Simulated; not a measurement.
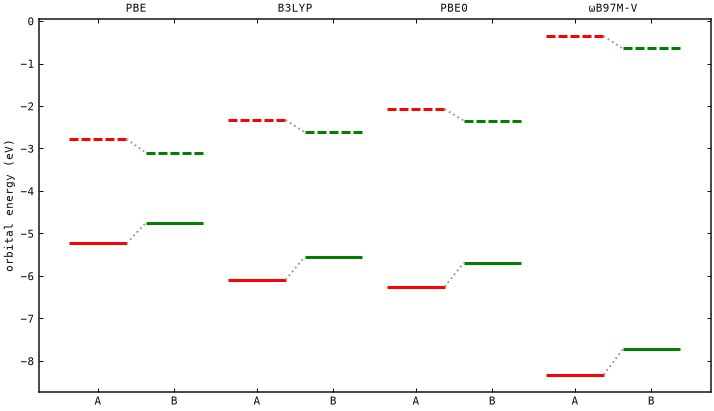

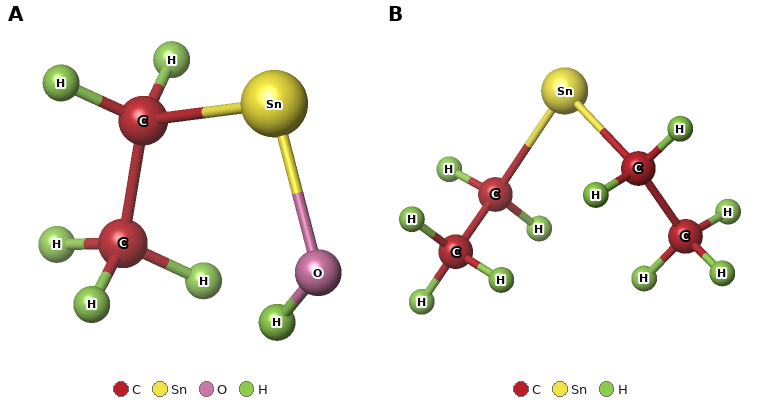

One change: A, C₂H₆OSn (SMILES C[CH2][Sn][OH]), becomes B, C₄H₁₀Sn (SMILES C[CH2][Sn][CH2]C). OH on Sn is replaced by C₂H₅. HOMO (solid) and LUMO (dashed) computed in def2-TZVPP at PBE0-D4/def2-TZVP geometries, both minima by their frequencies, gas phase.

What does the change do to HOMO and LUMO?

Answer. PBE: the HOMO rises by 0.48 eV, the LUMO falls by 0.32 eV, and the separation goes from 2.46 to 1.65 eV. B3LYP: the HOMO rises by 0.54 eV, the LUMO falls by 0.28 eV, and the separation goes from 3.76 to 2.93 eV. PBE0: the HOMO rises by 0.56 eV, the LUMO falls by 0.27 eV, and the separation goes from 4.18 to 3.35 eV. ωB97M-V: the HOMO rises by 0.59 eV, the LUMO falls by 0.29 eV, and the separation goes from 7.97 to 7.08 eV.

Do the functionals agree on the effect?

Answer. They agree on the direction for both levels; the HOMO shift lies between 0.48 and 0.59 eV and the LUMO shift between −0.32 and −0.27 eV, while the separations themselves differ by up to 5.5 eV between functionals.

Note: core potentials past krypton; spin-orbit coupling is left out, and with Sn it can shift these values; one conformer of each flexible molecule.
